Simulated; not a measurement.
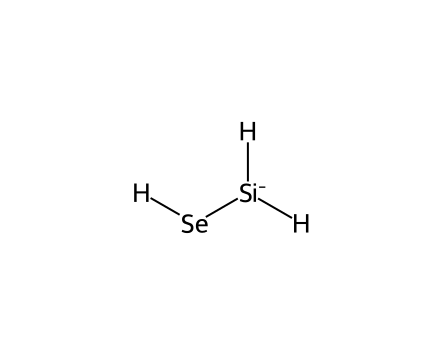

Figure made from data computed with an electronic-structure code.

A structural formula. State: charge −1, singlet.

Write the SMILES.

Answer. [SiH2-][SeH]

What is the molecular formula?

Answer. H3SeSi, charge -1.

An optimisation with PBE0-D4/def2-TZVPD gave a structure of which point group?

Answer. Cs.

The PBE0-D4/def2-TZVPD relaxation behind this (5 atoms in its input) took 18 s of wall time on 2 threads of Arm Neoverse V1. The host was shared, so the time is rough. The program was a development build.
